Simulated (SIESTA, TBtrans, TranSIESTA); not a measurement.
# 1 layer of KF(001) between Na(100) leads: electron transport, first of a series, part 5 of 5

Aim: the trend of the conductance over a series that starts from 1 layer of KF(001) between Na(100) leads. The current runs along the third cell vector; the first and last atoms are layers of the leads.

SIESTA 5.4.2, TranSIESTA 5.4.2 and TBtrans 5.4.2; PBE, numerical atomic orbitals (DZP), PseudoDojo norm-conserving files converted to PSML; Green functions with half-infinite leads (the session's first sound run).

So far, transmission at the Fermi level: step 4 (transmission at zero bias, 15 atoms, case layers 1) 0.140; step 6 (16 atoms, case layers 2) 0.0232; step 8 (19 atoms, case layers 3) 0.00328; step 10 (20 atoms, case layers 4) 6.1e-4; step 12 (23 atoms, case layers 5) 1.3e-4.

## 13. Self-consistent junction, 0 V, 24 atoms, case layers 6

This step: PBE, numerical atomic orbitals (DZP), PseudoDojo norm-conserving files converted to PSML; open system by non-equilibrium Green functions (TranSIESTA 5.4.2).

System of this step: 6 layers of KF(001) between Na(100) leads. The cell holds 24 atoms: 12 Na, 6 F and 6 K. Cell: a = 4.200 Å, b = 4.200 Å, c = 41.100 Å, α = 90.0°, β = 90.0°, γ = 90.0°. Regions: left electrode layer, 4 atoms (4 Na); scattering region, 16 atoms (4 Na, 6 F and 6 K); right electrode layer, 4 atoms (4 Na). The structure's axis is c.

Changed here: layers 6.

Contents of DEV.fdf:

```
SystemLabel DEV
NumberOfAtoms 24
NumberOfSpecies 3
%block ChemicalSpeciesLabel
  1 11 Na
  2 9 F
  3 19 K
%endblock ChemicalSpeciesLabel
LatticeConstant 1.0 Ang
%block LatticeVectors
  4.200000 0.000000 0.000000
  0.000000 4.200000 0.000000
  0.000000 0.000000 41.100000
%endblock LatticeVectors
AtomicCoordinatesFormat Ang
%block AtomicCoordinatesAndAtomicSpecies
  0.000000 0.000000 1.050000 1
  2.100000 2.100000 3.150000 1
  0.000000 0.000000 5.250000 1
  2.100000 2.100000 7.350000 1
  0.000000 0.000000 9.450000 1
  2.100000 2.100000 11.550000 1
  2.100000 2.100000 14.050000 2
  0.000000 0.000000 14.050000 3
  0.000000 0.000000 16.650000 2
  2.100000 2.100000 16.650000 3
  2.100000 2.100000 19.250000 2
  0.000000 0.000000 19.250000 3
  0.000000 0.000000 21.850000 2
  2.100000 2.100000 21.850000 3
  2.100000 2.100000 24.450000 2
  0.000000 0.000000 24.450000 3
  0.000000 0.000000 27.050000 2
  2.100000 2.100000 27.050000 3
  0.000000 0.000000 29.550000 1
  2.100000 2.100000 31.650000 1
  0.000000 0.000000 33.750000 1
  2.100000 2.100000 35.850000 1
  0.000000 0.000000 37.950000 1
  2.100000 2.100000 40.050000 1
%endblock AtomicCoordinatesAndAtomicSpecies
XC.Functional GGA
XC.Authors PBE
PAO.BasisSize DZP
PAO.EnergyShift 0.01 Ry
PAO.SplitNorm 0.15
Mesh.Cutoff 300 Ry
ElectronicTemperature 300 K
Spin non-polarized
MaxSCFIterations 200
SCF.MustConverge true
SCF.DM.Tolerance 0.002
SCF.H.Tolerance 0.03 eV
TS.SCF.DM.Tolerance 0.0001
TS.SCF.H.Tolerance 2.205e-04 Ry
SCF.Mixer.Method Pulay
SCF.Mixer.Weight 0.05
SCF.Mixer.History 10
WriteMullikenPop 1
%block kgrid.MonkhorstPack
  6 0 0 0.0
  0 6 0 0.0
  0 0 2 0.0
%endblock kgrid.MonkhorstPack
%block TS.Elecs
  Left
  Right
%endblock TS.Elecs
%block TS.Elec.Left
  HS ELEC.TSHS
  DM-init bulk
  chemical-potential Left
  semi-inf-direction -A3
  electrode-position 1
  bulk true
  Eta 0.0001 eV
  Out-of-core true
  tbt.Out-of-core false
%endblock TS.Elec.Left
%block TS.Elec.Right
  HS ELEC.TSHS
  DM-init bulk
  chemical-potential Right
  semi-inf-direction +A3
  electrode-position end -1
  bulk true
  Eta 0.0001 eV
  Out-of-core true
  tbt.Out-of-core false
%endblock TS.Elec.Right
%block TS.ChemPots
  Left
  Right
%endblock TS.ChemPots
%block TS.ChemPot.Left
  mu V/2
  contour.eq
    begin
      C-Left
      T-Left
    end
%endblock TS.ChemPot.Left
%block TS.Contour.C-Left
  part circle
  from -80.0 eV + V/2 to -10 kT + V/2
  points 40
  method g-legendre
%endblock TS.Contour.C-Left
%block TS.Contour.T-Left
  part tail
  from prev to inf
  points 10
  method g-fermi
%endblock TS.Contour.T-Left
%block TS.ChemPot.Right
  mu -V/2
  contour.eq
    begin
      C-Right
      T-Right
    end
%endblock TS.ChemPot.Right
%block TS.Contour.C-Right
  part circle
  from -80.0 eV - V/2 to -10 kT - V/2
  points 40
  method g-legendre
%endblock TS.Contour.C-Right
%block TS.Contour.T-Right
  part tail
  from prev to inf
  points 10
  method g-fermi
%endblock TS.Contour.T-Right
TS.Elecs.Neglect.Principal true
TS.Contours.Eq.Pole 2.5 eV
%block TS.Contours.nEq
  neq
%endblock TS.Contours.nEq
%block TS.Contour.nEq.neq
  part line
  from -|V|/2 - 5 kT to |V|/2 + 5 kT
  delta 0.02 eV
  method mid-rule
%endblock TS.Contour.nEq.neq
Diag.ParallelOverK true
SaveElectrostaticPotential true
DM.UseSaveDM true
SolutionMethod transiesta
TS.Voltage 0 eV
TS.SCF.dQ.Converge false
TS.Contours.nEq.Eta 0.005 eV
```

Command:

```
> OMP_NUM_THREADS=1 mpirun -n 4 siesta DEV.fdf > s5.scf0.out
```

Log:

```text
[...]
initatomlists: Number of atoms, orbitals, and projectors:     24   240   282
siesta: k-grid: Number of k-points = 46
ts: Voltage                                         =    0.0000 Volts
Attempting to read DM, EDM from TSDE file... Failed...
Attempting to read DM from file... Failed...
InitMesh: MESH = 48 x 48 x 432 = 995328
[...]
iscf     Eharris(eV)        E_KS(eV)     FreeEng(eV)     dDmax    Ef(eV) dHmax(eV)
[...]
ts-scf:   17   -26692.230134   -26692.218371   -26692.218371  0.000194 -3.241542  0.187892
[...]
ts-scf:   19   -26692.067758   -26692.106291   -26692.106291  0.000815 -3.241542  0.003798
ts-q:   131.934    35.781     0.150    35.781     0.150  0.139E-01
ts-scf:   20   -26692.105352   -26692.105814   -26692.105814  0.000059 -3.241542  0.002327
[...]
SCF Convergence by DM+H criterion
max |DM_out - DM_in|         :     0.0000594606
max |H_out - H_in|      (eV) :     0.0023272127
     Q(TS) - Q(dev)          :     0.0139055724
SCF cycle converged after 20 iterations
Total charge                  [Q]  :    204.01391
Excess charge                [dQ]  :  1.39056E-02
siesta:         Total =  -23859.068700
siesta:         Fermi =      -3.241542
Job completed
```

Wall time 73 s (4 MPI ranks of Arm Neoverse V2, shared host); peak memory 1.2 GiB.

The potential energy less E_F, planar mean oscillates, so the rows of the table below give means over windows of 2.19 Å about each position, cut where the curve ends. Its first 14 maxima inside the range that stand out by 2 % of the span (Å: eV): 2.1: 0.678, 4.3: 0.682, 6.3: 0.734, 8.4: 0.645, 10.5: 0.826, 12.7: 0.501, 15.3: 0.322, 18.0: 0.314, 20.6: 0.311, 23.2: 0.305, 25.8: 0.321, 28.4: 0.499, 30.5: 0.801, 32.6: 0.629. Its first 14 minima: 1.1: -2.95, 3.1: -3.10, 5.2: -3.07, 7.4: -2.98, 9.4: -3.02, 11.5: -3.32, 14.1: -14.5, 16.7: -13.9, 19.2: -14.5, 21.8: -14.3, 24.5: -14.6, 27.0: -14.5, 29.5: -3.33, 31.7: -3.03.

Electrostatic, planar mean. Table of potential energy less E_F, planar mean by z; means over each step:

| z (Å) | potential energy less E_F, planar mean (eV) |
| --- | --- |
| 1.09 | -0.725 |
| 3.29 | -0.709 |
| 5.48 | -0.680 |
| 7.67 | -0.721 |
| 9.86 | -0.653 |
| 12.05 | -0.947 |
| 14.24 | -5.11 |
| 16.43 | -5.16 |
| 18.62 | -4.72 |
| 20.81 | -3.31 |
| 23.00 | -2.97 |
| 25.19 | -4.47 |
| 27.38 | -5.01 |
| 29.57 | -0.902 |
| 31.76 | -0.663 |
| 33.95 | -0.697 |
| 36.14 | -0.694 |
| 38.33 | -0.733 |
| 40.52 | -1.20 |

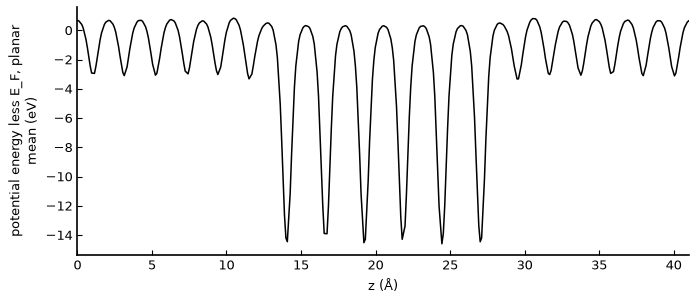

Potential energy less E_F, planar mean, plotted against z.

The open region is not held to a fixed charge; it ends 0.014 electron over neutrality, which is small.

## 14. Transmission at zero bias, 24 atoms, case layers 6

This step: PBE, numerical atomic orbitals (DZP), PseudoDojo norm-conserving files converted to PSML; open system by non-equilibrium Green functions (TBtrans 5.4.2).

Contents of TBT.fdf:

```
TS.Voltage 0 eV
%block TBT.k
  12 0 0 0.0
  0 12 0 0.0
  0 0 1 0.0
%endblock TBT.k
%block TBT.Contour.line
  from -1.02 eV to 1.02 eV
  delta 0.04 eV
  method mid-rule
%endblock TBT.Contour.line
TBT.T.Bulk true
TBT.DOS.Gf true
TBT.T.Eig 0
TBT.Elecs.Eta 0.0001 eV
%include DEV.fdf
```

Command:

```
> OMP_NUM_THREADS=1 mpirun -n 4 tbtrans TBT.fdf > s5.tbt0.out
```

Log:

```text
[set-up: chosen lines alone; mixer, timer, moment and ruler lines and repeats of a warning are left out throughout]
                           *  WELCOME TO TBtrans  *
reinit: Reading from file TBT.fdf
reinit: System Label: DEV
tbt: Number of transport k-points = 74
tbt: Electronic temperature (reference)             =  300.0000 K
tbt: No applied bias
tbt:           >> Electrodes <<
tbt: >> Left
tbt:   Chemical shift                               =    0.000000 eV
tbt:   Electronic temperature                       =  300.000000 K
[...]
tbt:   Chemical shift                               =    0.000000 eV
tbt:   Electronic temperature                       =  300.000000 K
tbt:   Electrode self-energy imaginary Eta          =  0.1000E-03 eV
ts:              >> TBtrans contour <<
 Left principal cell is perfect!
 Right principal cell is perfect!
Region (16): [A]-device
  [ 5 -- 20 ]
  [ 1 -- 4 ]
  [ 21 -- 24 ]
  [ 16 -- 20 ]
Region (3): [TRI] device region
tbt: [memory] sum of electrode and sparse: 2.497 MB
tbt: Estimated file size of DEV.TBT.nc: 3.505 MB
[...]
Currents (ensure entire Fermi function window):
Left -> Right, V [V] / I [A]:  0.00000     V /  0.00000     A
Left -> Right, V [V] / P [W]:  0.00000     V /  0.00000     W
```

The job ended after 9 s (4 MPI ranks; peak memory 0.2 GiB).

One spin. The transmission by energy, zero at the Fermi level:

```
energy (eV)  transmission
     -1.000        5.3e-7
     -0.880        7.3e-7
     -0.760        1.1e-6
     -0.640        1.6e-6
     -0.520        2.4e-6
     -0.400        4.0e-6
     -0.280        7.1e-6
     -0.160        1.3e-5
     -0.040        2.7e-5
      0.000        3.5e-5
      0.040        4.6e-5
      0.160        1.1e-4
      0.280        3.3e-4
      0.400       0.00127
      0.520       0.00765
      0.640        0.0300
      0.760        0.0493
      0.880        0.0427
      1.000        0.0793
```

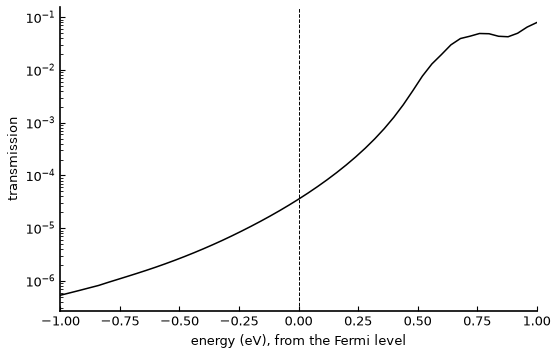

Transmission, plotted against energy.

The conductance is 3.8e-5 G0, 2.7e-4 times that of the case layers 1. The thermopower is negative, since T(E) rises through the Fermi level. Per area that is a resistance of 60.6 Ω µm².

## 15. Self-consistent junction, 0 V, 27 atoms, case layers 7

This step: PBE, numerical atomic orbitals (DZP), PseudoDojo norm-conserving files converted to PSML; open system by non-equilibrium Green functions (TranSIESTA 5.4.2).

System of this step: 7 layers of KF(001) between Na(100) leads. The cell holds 27 atoms: 13 Na, 7 F and 7 K. Its edges and angles: a = 4.200 Å, b = 4.200 Å, c = 45.800 Å, α = 90.0°, β = 90.0°, γ = 90.0°. Regions: left electrode layer, 4 atoms (4 Na); scattering region, 19 atoms (5 Na, 7 F and 7 K); right electrode layer, 4 atoms (4 Na). The structure's axis is c.

Changed here: layers 7.

DEV.fdf, as its differences from that of step 13:

```diff
@@ -1,3 +1,3 @@
 SystemLabel DEV
-NumberOfAtoms 24
+NumberOfAtoms 27
 NumberOfSpecies 3
@@ -12,3 +12,3 @@
   0.000000 4.200000 0.000000
-  0.000000 0.000000 41.100000
+  0.000000 0.000000 45.800000
 %endblock LatticeVectors
@@ -34,8 +34,11 @@
   2.100000 2.100000 27.050000 3
-  0.000000 0.000000 29.550000 1
-  2.100000 2.100000 31.650000 1
-  0.000000 0.000000 33.750000 1
-  2.100000 2.100000 35.850000 1
-  0.000000 0.000000 37.950000 1
-  2.100000 2.100000 40.050000 1
+  2.100000 2.100000 29.650000 2
+  0.000000 0.000000 29.650000 3
+  2.100000 2.100000 32.150000 1
+  0.000000 0.000000 34.250000 1
+  2.100000 2.100000 36.350000 1
+  0.000000 0.000000 38.450000 1
+  2.100000 2.100000 40.550000 1
+  0.000000 0.000000 42.650000 1
+  2.100000 2.100000 44.750000 1
 %endblock AtomicCoordinatesAndAtomicSpecies
```

Command:

```
> OMP_NUM_THREADS=1 mpirun -n 4 siesta DEV.fdf > s6.scf0.out
```

Log:

```text
[...]
initatomlists: Number of atoms, orbitals, and projectors:     27   271   321
siesta: k-grid: Number of k-points = 46
ts: Voltage                                         =    0.0000 Volts
Attempting to read DM, EDM from TSDE file... Failed...
Attempting to read DM from file... Failed...
InitMesh: MESH = 48 x 48 x 480 = 1105920
[...]
iscf     Eharris(eV)        E_KS(eV)     FreeEng(eV)     dDmax    Ef(eV) dHmax(eV)
[...]
ts-scf:   47   -29425.263927   -29425.270188   -29425.270188  0.000560 -3.307430  0.003245
[...]
ts-scf:   49   -29425.271942   -29425.269475   -29425.269475  0.000180 -3.307430  0.002774
ts-q:   156.844    35.781     0.145    35.781     0.227 -0.290E-02
ts-scf:   50   -29425.261699   -29425.265580   -29425.265580  0.000087 -3.307430  0.001772
[...]
SCF Convergence by DM+H criterion
max |DM_out - DM_in|         :     0.0000872324
max |H_out - H_in|      (eV) :     0.0017723740
     Q(TS) - Q(dev)          :    -0.0028995233
SCF cycle converged after 50 iterations
Total charge                  [Q]  :    228.99710
Excess charge                [dQ]  : -2.89952E-03
siesta:         Total =  -26592.228466
siesta:         Fermi =      -3.307430
Job completed
```

Run time: 2.8 min. Hardware: 4 MPI ranks; peak memory 1.2 GiB.

The potential energy less E_F, planar mean oscillates, so the rows of the table below give means over windows of 5 Å about each position, cut where the curve ends. Its first 14 maxima inside the range that stand out by 2 % of the span (Å: eV): 2.1: 0.740, 4.3: 0.714, 6.3: 0.738, 8.4: 0.641, 10.4: 0.805, 12.7: 0.493, 15.3: 0.344, 18.0: 0.364, 20.5: 0.383, 23.1: 0.377, 25.7: 0.364, 28.4: 0.343, 30.9: 0.506, 33.2: 0.833. Its first 14 minima: 1.0: -3.05, 3.2: -2.87, 5.3: -2.87, 7.3: -3.09, 9.4: -3.04, 11.6: -3.24, 14.0: -14.5, 16.7: -14.4, 19.3: -14.5, 21.9: -14.5, 24.4: -14.5, 27.1: -14.4, 29.7: -14.5, 32.1: -3.25.

Electrostatic, planar mean. Potential energy less E_F, planar mean against z; means over each step:

```csv
z (Å),"potential energy less E_F, planar mean (eV)"
0,-0.518
5,-0.879
10,-0.797
15,-4.41
20,-4.39
25,-4.31
30,-2.78
35,-0.574
40,-0.715
45,-0.862
```

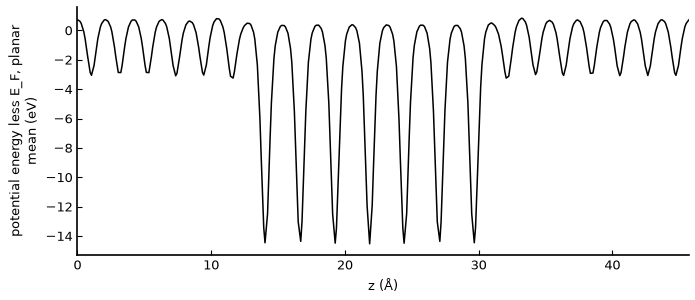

Potential energy less E_F, planar mean, plotted against z.

The open region is not held to a fixed charge; it ends 0.0029 electron under neutrality, which is small.

## 16. Transmission at zero bias, 27 atoms, case layers 7

This step: PBE, numerical atomic orbitals (DZP), PseudoDojo norm-conserving files converted to PSML; open system by non-equilibrium Green functions (TBtrans 5.4.2).

TBT.fdf is that of step 14.

Command:

```
> OMP_NUM_THREADS=1 mpirun -n 4 tbtrans TBT.fdf > s6.tbt0.out
```

Log:

```text
[set-up: chosen lines alone; mixer, timer, moment and ruler lines and repeats of a warning are left out throughout]
                           *  WELCOME TO TBtrans  *
reinit: Reading from file TBT.fdf
reinit: System Label: DEV
tbt: Number of transport k-points = 74
tbt: Electronic temperature (reference)             =  300.0000 K
tbt: No applied bias
tbt:           >> Electrodes <<
tbt: >> Left
tbt:   Chemical shift                               =    0.000000 eV
tbt:   Electronic temperature                       =  300.000000 K
[...]
tbt:   Chemical shift                               =    0.000000 eV
tbt:   Electronic temperature                       =  300.000000 K
tbt:   Electrode self-energy imaginary Eta          =  0.1000E-03 eV
ts:              >> TBtrans contour <<
 Left principal cell is perfect!
 Right principal cell is perfect!
Region (19): [A]-device
  [ 5 -- 23 ]
  [ 1 -- 4 ]
  [ 24 -- 27 ]
  [ 20 -- 23 ]
Region (4): [TRI] device region
tbt: [memory] sum of electrode and sparse: 2.811 MB
tbt: Estimated file size of DEV.TBT.nc: 3.951 MB
[...]
Currents (ensure entire Fermi function window):
Left -> Right, V [V] / I [A]:  0.00000     V /  0.00000     A
Left -> Right, V [V] / P [W]:  0.00000     V /  0.00000     W
```

Elapsed: 10 s, on 4 MPI ranks; peak memory 0.21 GiB.

One spin. Table of transmission by energy, zero at the Fermi level:

| energy (eV) | transmission |
| --- | --- |
| -1.000 | 9.5e-8 |
| -0.920 | 1.2e-7 |
| -0.800 | 1.7e-7 |
| -0.720 | 2.2e-7 |
| -0.600 | 3.3e-7 |
| -0.520 | 4.3e-7 |
| -0.400 | 6.8e-7 |
| -0.320 | 9.8e-7 |
| -0.200 | 1.8e-6 |
| -0.120 | 2.9e-6 |
| 0.000 | 6.5e-6 |
| 0.120 | 1.7e-5 |
| 0.200 | 3.4e-5 |
| 0.320 | 1.2e-4 |
| 0.400 | 3.6e-4 |
| 0.480 | 0.00143 |
| 0.600 | 0.0120 |
| 0.720 | 0.0339 |
| 0.800 | 0.0444 |
| 0.880 | 0.0332 |
| 1.000 | 0.0712 |

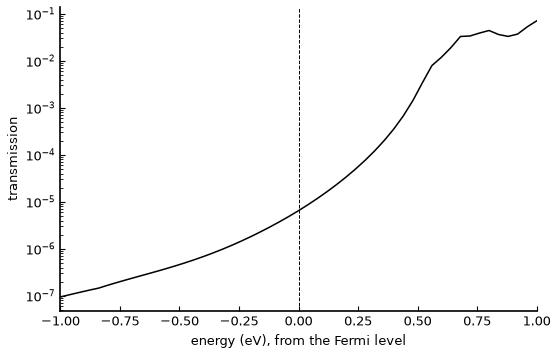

Transmission, plotted against energy.

The conductance is 7.0e-6 G0, 5.0e-5 times that of the case layers 1. The thermopower is negative, since T(E) rises through the Fermi level. Per area that is a resistance of 327 Ω µm².

## 17. The series together

The series side by side:

```
    case  conductance (G₀)  thermopower (μV/K)
layers 1            0.1402              -3.104
layers 2           0.02328              -7.854
layers 3          0.003304              -15.63
layers 4           6.17e-4              -26.33
layers 5           1.37e-4              -34.23
layers 6           3.75e-5              -50.95
layers 7           6.97e-6              -56.23
```

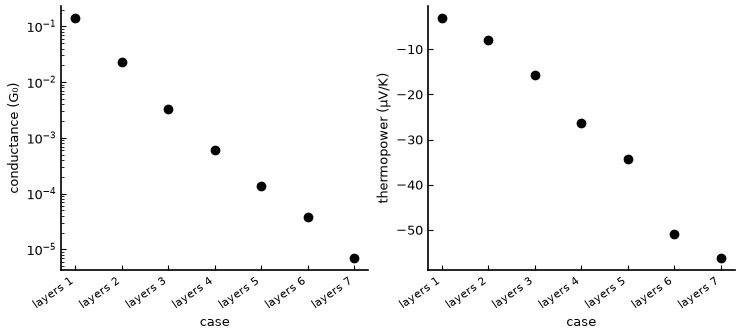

The series as plots.

The runs together. Transmission against energy, zero at the Fermi level:

```csv
energy (eV),layers 1,layers 2,layers 3,layers 5,layers 6,layers 7
-1.000,0.0914,0.00918,7.4e-4,7.2e-6,5.3e-7,9.5e-8
-0.800,0.100,0.0109,9.2e-4,1.1e-5,9.3e-7,1.7e-7
-0.600,0.109,0.0130,0.00118,1.7e-5,1.8e-6,3.3e-7
-0.400,0.119,0.0156,0.00158,3.0e-5,4.0e-6,6.8e-7
-0.200,0.129,0.0189,0.00221,5.8e-5,1.1e-5,1.8e-6
0.000,0.140,0.0232,0.00328,1.3e-4,3.5e-5,6.5e-6
0.200,0.153,0.0290,0.00518,3.7e-4,1.6e-4,3.4e-5
0.400,0.168,0.0368,0.00881,0.00137,0.00127,3.6e-4
0.600,0.189,0.0475,0.0162,0.00846,0.0196,0.0120
0.800,0.212,0.0619,0.0317,0.0452,0.0488,0.0444
0.840,0.224,0.0654,0.0362,0.0531,0.0437,0.0365
1.000,0.212,0.0801,0.0605,0.0654,0.0793,0.0712
```

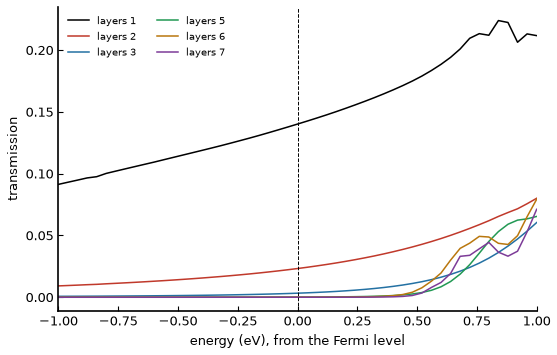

Transmission against energy.

## 18. Trend over the series

This step: conductance over a series of junctions (SIESTA post-processed).

The members are gathered to read the trend.

Table of conductance by layers:

| layers | conductance (G0 = 2e²/h, a cell) |
| --- | --- |
| 1.00 | 0.140 |
| 2.00 | 0.0233 |
| 3.00 | 0.00330 |
| 4.00 | 6.2e-4 |
| 5.00 | 1.4e-4 |
| 6.00 | 3.8e-5 |
| 7.00 | 7.0e-6 |

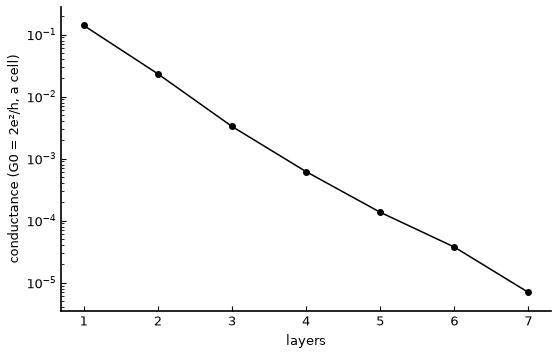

Conductance against layers.

## 19. Summary of results

| Property | Result |
| --- | --- |
| conductance, layers 1 | 0.140 G₀ |
| conductance, layers 7 | 7.0e-6 G₀ |

In words: The conductance goes from 0.140 to 7.0e-6 G0 as the number of layers goes from 1 to 7, falling at every step. Past the first member it decays as exp(−βx) with β = 1.59 per layer, though the points scatter about that line. By hand from the second and last members: ln(0.0233 / 7.0e-6) / (7 − 2) = 1.62. In the case layers 1 the junction passes 11 % of what the lead's channels allow. The geometry stands as built, unrelaxed. The transverse mesh and the energy step were not refined, so the conductance is not shown to be converged. TranSIESTA warns that the electrodes have fewer than the 20 k-points along the current that it recommends. The barrier is strained to the lead's lattice, with one termination and registry; semilocal functionals give it too small a gap. Of the session's 25 records, 9 are not shown: repeated electrode runs and relaxations, cycles of the same form as earlier ones, some side tests of settings, or summaries that rest on unsound runs.

[Logs are printed without paths, hosts, clocks, repeated set-up lines and the standing remarks that a program may print on its own settings, such as how far it seeks lower states.]

[Hosts, paths, dates, database ids (printed as entryN), source tags and the programs' standing remarks are cut or masked in the printed files.]

[The hand estimate by Mott's formula is printed only where it lies within 25 % of the full integral.]
